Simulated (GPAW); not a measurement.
**Run report: C₂H₆Si, property calculation**

System: C₂H₆Si, SMILES C[Si]C.
Method: PBE/real-space grid, RKS, scalar-relativistic datasets (GPAW 26.7.0).

The geometry comes from this level: GFN2-xTB.

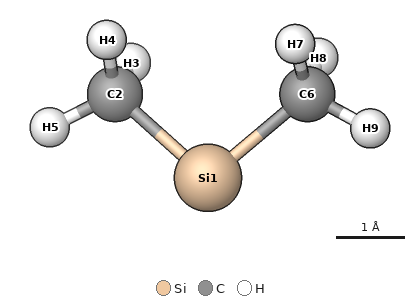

Figure 1. The structure (ball-and-stick view, seen at a tilt; atoms are numbered from 1 in the order of the input).

Input (gs.py)
```python
import numpy as np
from ase import Atoms
from ase.units import Bohr, Debye
from gpaw import GPAW

# Set up the molecule
positions_bohr = np.array(
              [[ -0.002532,   0.021637,  -2.435366],
               [  2.762534,  -0.030066,  -0.069655],
               [  2.731221,  -1.739247,   1.081490],
               [  2.690932,   1.580302,   1.214603],
               [  4.584457,   0.029121,  -1.022399],
               [ -2.762628,   0.029990,  -0.063041],
               [ -2.749967,   1.737698,   1.090466],
               [ -2.669578,  -1.581153,   1.218458],
               [ -4.584419,  -0.048301,  -1.014537]])
atoms = Atoms("SiCHHHCHHH", positions=positions_bohr * Bohr)
atoms.center(vacuum=4.5)

# GPAW settings
calc = GPAW(mode="fd", h=0.18, xc="PBE", maxiter=150, txt="-")
atoms.calc = calc

energy = atoms.get_potential_energy()
print(f"Energy = {energy:.5f} eV")
forces = atoms.get_forces()
print("Forces (eV/Ang)")
for symbol, f in zip(atoms.symbols, forces):
    print(f'{symbol:2} {f[0]:9.4f} {f[1]:9.4f} {f[2]:9.4f}')
dipole = atoms.get_dipole_moment() / Debye
print(f"Dipole: {np.linalg.norm(dipole):.3f} D")
homo, lumo = calc.get_homo_lumo()
print(f"HOMO                    {homo:.3f} eV")
print(f"LUMO = {lumo:.3f} eV")
print(f"Gap: {lumo - homo:.3f} eV")
```

Command:
```bash
python gs.py > gs.log
```

Log
```
__  _  _
 | _ |_)|_||  |
 |__||  | ||/\| - 26.7.0

units:  Angstrom and eV
cores:  1
OpenMP: False

Versions:
  Python: 3.12.14
  ASE:    3.29.0
  Numpy:  2.5.5
  Scipy:  1.18.1
  Libxc:  7.0.0

        _gpaw.cpython-312-aarch64-linux-gnu.so

Input parameters:
  mode=FD(),
  h=0.18,
  maxiter=150,
  xc=XC(name='PBE')

Diagonalizing LCAO Hamiltonian
Converting LCAO to fd mode
        .---------------------------------.
       /|                                 |
      / |                                 |
     /  |                                 |
    /   |                                 |
   /    |                                 |
  /     |                                 |
 *      |                                 |
 |      |          H      H               |
 |      |        H                        |
 |      |       H C     HC H              |
 |      |             Si                  |
 |      |                                 |
 |      .---------------------------------.
 |     /                                 /
 |    /                                 /
 |   /                                 /
 |  /                                 /
 | /                                 /
 |/                                 /
 *---------------------------------*

Atoms  # Å, Bohr magnetons
|   | symbol |        x |        y |        z |    initial magnetic moments |
|---|--------|----------|----------|----------|-----------------------------|
| 0 |     Si | 6.924630 | 5.431820 | 4.500000 | ( 0.0000,  0.0000,  0.0000) |
| 1 |      C | 8.387840 | 5.404460 | 5.751880 | ( 0.0000,  0.0000,  0.0000) |
| 2 |      H | 8.371270 | 4.500000 | 6.361040 | ( 0.0000,  0.0000,  0.0000) |
| 3 |      H | 8.349950 | 6.256630 | 6.431480 | ( 0.0000,  0.0000,  0.0000) |
| 4 |      H | 9.351960 | 5.435780 | 5.247710 | ( 0.0000,  0.0000,  0.0000) |
| 5 |      C | 5.464050 | 5.436240 | 5.755380 | ( 0.0000,  0.0000,  0.0000) |
| 6 |      H | 5.470750 | 6.339920 | 6.365790 | ( 0.0000,  0.0000,  0.0000) |
| 7 |      H | 5.513290 | 4.583660 | 6.433520 | ( 0.0000,  0.0000,  0.0000) |
| 8 |      H | 4.500000 | 5.394810 | 5.251870 | ( 0.0000,  0.0000,  0.0000) |

Unit cell  # Å
| periodic |         x |         y |         z |   lengths |    angles |
|----------|-----------|-----------|-----------|-----------|-----------|
|       no | 13.851960 |  0.000000 |  0.000000 | 13.851960 | 90.000000 |
|       no |  0.000000 | 10.839920 |  0.000000 | 10.839920 | 90.000000 |
|       no |  0.000000 |  0.000000 | 10.933520 | 10.933520 | 90.000000 |

Number of symmetries: 1
Symmetry operations  # r_c * U_cc + t_c -> r_c
|   | kind |            matrix            |
|---|------|------------------------------|
| 0 |  E   |  1, 0, 0,  0, 1, 0,  0, 0, 1 |

BZ-sampling:
  Number of BZ points: 1
  Number of IBZ points: 1

  Monkhorst-Pack size: [1, 1, 1]
  Monkhorst-Pack shift: [0, 0, 0]

K-points  # in reciprocal-cell coordinates
|   |                                coordinates |     weight |
|---|--------------------------------------------|------------|
| 0 | (  0.00000000,   0.00000000,   0.00000000) | 1.00000000 |

Uniform wave function grid shape: (np.int64(75), np.int64(59), np.int64(59))
Spin-components: 1 (collinear spins)
Bands:           15
Projectors:      33
Spin-degeneracy: 2
Datatype:        float64

  Storage: CPU
  Wave functions: 31_329_000 bytes (31_329_000 per core)

Parallelization:
  kpt:    1
  domain: 1
  band:   1

Density:
  Valence electrons: 18.0
  Components: 1
  Grid points: [76 60 60]
  Charge: 0.0  # |e|

Potential:
  Grid points: [76 60 60]

species:
  Si:
    name:    Silicon
    Z:       14.0
    valence: 4
    core:    10
    charge:  0.0  # [|e|]
    file:    Si.PBE.gz
    compensation charges:
      type: gauss
      rc: 0.33  # [Å]
      lmax: 2
    cutoffs:
      filter: 1.86  # [Å]
      core: 2.06  # [Å]
    projectors
    | kind |    occ | energy [eV] | rcut [Å] |
    |------|--------|-------------|----------|
    |   3s |  2.000 |     -10.812 |    1.058 |
    |   3p |  2.000 |      -4.081 |    1.058 |
    |    s |        |      16.399 |    1.058 |
    |    p |        |      23.130 |    1.058 |
    |    d |        |       0.000 |    1.058 |

    Using partial waves for Si as LCAO basis

  C:
    name:    Carbon
    Z:       6.0
    valence: 4
    core:    2
    charge:  0.0  # [|e|]
    file:    C.PBE.gz
    compensation charges:
      type: gauss
      rc: 0.20  # [Å]
      lmax: 2
    cutoffs:
      filter: 1.14  # [Å]
      core: 1.14  # [Å]
    projectors
    | kind |    occ | energy [eV] | rcut [Å] |
    |------|--------|-------------|----------|
    |   2s |  2.000 |     -13.751 |    0.635 |
    |   2p |  2.000 |      -5.284 |    0.635 |
    |    s |        |      13.461 |    0.635 |
    |    p |        |      21.927 |    0.635 |
    |    d |        |       0.000 |    0.635 |

    Using partial waves for C as LCAO basis

  H:
    name:    Hydrogen
    Z:       1.0
    valence: 1
    core:    0
    charge:  0.0  # [|e|]
    file:    H.PBE.gz
    compensation charges:
      type: gauss
      rc: 0.15  # [Å]
      lmax: 2
    cutoffs:
      filter: 0.85  # [Å]
      core: 0.53  # [Å]
    projectors
    | kind |    occ | energy [eV] | rcut [Å] |
    |------|--------|-------------|----------|
    |   1s |  1.000 |      -6.494 |    0.476 |
    |    s |        |      20.717 |    0.476 |
    |    p |        |       0.000 |    0.476 |

    Using partial waves for H as LCAO basis

Reference energy: -10016.541455  # eV

eigensolver:
  PPCG
  Converge bands: occupied
  niter=2

density mixing:
  MSR1-Mixer
  Pratt-step length: 0.05
  Maximum mixing coefficient: 0.75
  Old densities: 10
  SVD Regularization: 0.005
  Good broyden scale: 1.0
  Trust region scale: 1.0
  Backstep threshold: 4.0
  History deletion threshold: 6.0
  Fourier metric: weight=20.0, sigma=0.015

occupation numbers:
  # Zero width

FastPoissonSolver using
    Stencil: 6*3+1=19 point O(h^6) finite-difference Laplacian
    FFT axes: []
    FST axes: [np.int64(1), np.int64(2), np.int64(0)]

xc functional:
  name: PBE with 2 nearest neighbor stencil
interpolation: tri-quintic # 5. degree polynomial

Initialization done in: 6.180 s

convergence criteria:
- Maximum [total energy] change in last 3 cyles: 0.0005 eV / valence electron
- Maximum integral of absolute [dens]ity change: 0.0001 electrons / valence electron
- Maximum integral of absolute [eigenst]ate change: 4e-08 eV^2 / valence electron
maximum number of iterations: 150

SCF iterations
|iter     |     time |      energy | eigst |  dens |
|---------|----------|-------------|-------|-------|
|iter:   1| 00:00:08 |  -49.860435 | +1.21 |       |
|iter:   2| 00:00:11 |  -48.601709 | +0.12 | -0.49 |
|iter:   3| 00:00:13 |  -43.501092 | +0.81 | -0.53 |
|iter:   4| 00:00:16 |  -43.479681 | -0.08 | -1.22 |
|iter:   5| 00:00:18 |  -43.474260 | -1.08 | -1.55 |
|iter:   6| 00:00:20 |  -43.474874c| -1.97 | -2.36 |
|iter:   7| 00:00:22 |  -43.475191c| -2.77 | -2.59 |
|iter:   8| 00:00:24 |  -43.475208c| -3.41 | -3.30 |
|iter:   9| 00:00:26 |  -43.475214c| -4.16 | -3.66 |
|iter:  10| 00:00:28 |  -43.475216c| -4.80 | -4.17c|
|iter:  11| 00:00:30 |  -43.475216c| -5.40 | -4.59c|
|iter:  12| 00:00:32 |  -43.475216c| -5.95 | -4.89c|
|iter:  13| 00:00:34 |  -43.475216c| -6.53 | -5.24c|
|iter:  14| 00:00:35 |  -43.475216c| -7.14 | -5.52c|
|iter:  15| 00:00:37 |  -43.475216c| -7.50c| -6.04c|

Converged in 15 steps
SCF loop duration: 30.276 s (2.018 s/step)
Energy contributions relative to reference atoms: (reference = -10016.541455)

Energy contributions:
  Kinetic:          43.761957
  Coulomb:         -48.288114
  Zero:              0.136482
  External:          0.000000
  Xc:              -39.085541
  Entropy:           0.000000
  Spinorbit:         0.000000
  ----------------------------
  Free energy:     -43.475216
  Extrapolated:    -43.475216

dipole moment: (0.000299, -0.002218, 0.274551)  # |e|*Ang

Fermi level: -4.052
Eigenvalues  # (at kpt = [0.000, 0.000, 0.000])
| band index |      eig [eV] | occ [0-2] |
|------------|---------------|-----------|
|          0 |       -17.457 |     2.000 |
|          1 |       -16.746 |     2.000 |
|          2 |       -11.029 |     2.000 |
|          3 |       -10.100 |     2.000 |
|          4 |        -9.974 |     2.000 |
|          5 |        -9.578 |     2.000 |
|          6 |        -9.456 |     2.000 |
|          7 |        -7.196 |     2.000 |
|          8 |        -5.005 |     2.000 |
|          9 |        -3.099 |     0.000 |
|         10 |        -0.392 |     0.000 |
|         11 |        -0.197 |     0.000 |
|         12 |         0.639 |     0.000 |
|         13 |         0.727 |     0.000 |
|         14 |         1.159 |     0.000 |

Gap: 1.906 eV
Transition (v -> c):
  (s=0, k=0, n=8, [0.00, 0.00, 0.00]) -> (s=0, k=0, n=9, [0.00, 0.00, 0.00])
No difference between direct/indirect transitions
vacuum-level: 0.000  # V
Energy = -43.47522 eV

Forces  # eV/Ang
|        x |        y |        z |
|----------|----------|----------|
|  0.00097 |  0.00266 |  0.26723 |  # Si   0
| -0.17936 |  0.05487 | -0.52086 |  # C    1
| -0.12790 | -0.33041 |  0.27050 |  # H    2
| -0.12342 |  0.29310 |  0.30921 |  # H    3
|  0.28642 |  0.00429 | -0.20190 |  # H    4
|  0.18411 | -0.06599 | -0.52664 |  # C    5
|  0.11729 |  0.34013 |  0.27105 |  # H    6
|  0.12645 | -0.29186 |  0.30567 |  # H    7
| -0.28930 | -0.00566 | -0.20029 |  # H    8

Force computation time: 0.077  # s
Forces (eV/Ang)
Si    0.0010    0.0027    0.2672
C    -0.1794    0.0549   -0.5209
H    -0.1279   -0.3304    0.2705
H    -0.1234    0.2931    0.3092
H     0.2864    0.0043   -0.2019
C     0.1841   -0.0660   -0.5266
H     0.1173    0.3401    0.2710
H     0.1264   -0.2919    0.3057
H    -0.2893   -0.0057   -0.2003
Dipole: 1.319 D
HOMO                    -5.005 eV
LUMO = -3.099 eV
Gap: 1.906 eV
```

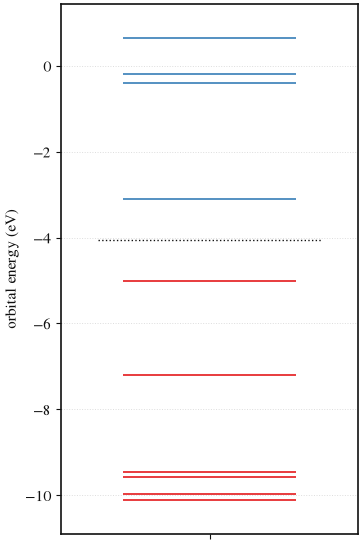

Figure 2. Orbital energies near the frontier; the dotted line parts filled from empty levels, and levels within 0.02 eV of each other stand side by side. Highest filled −5.00 eV, lowest empty −3.10 eV, 1.90 eV apart.

Key numbers

- outcome: converged
- energy relative to the program's reference atoms: −43.4752 eV
- largest force: 0.562 eV/Å
- HOMO: −5.00 eV
- LUMO: −3.10 eV
- dipole moment: 1.32 D
- hardware: 1 thread of Arm Neoverse V1, 24 GiB of memory available, shared host
- wall time: 37 s
- peak memory: 0.69 GiB
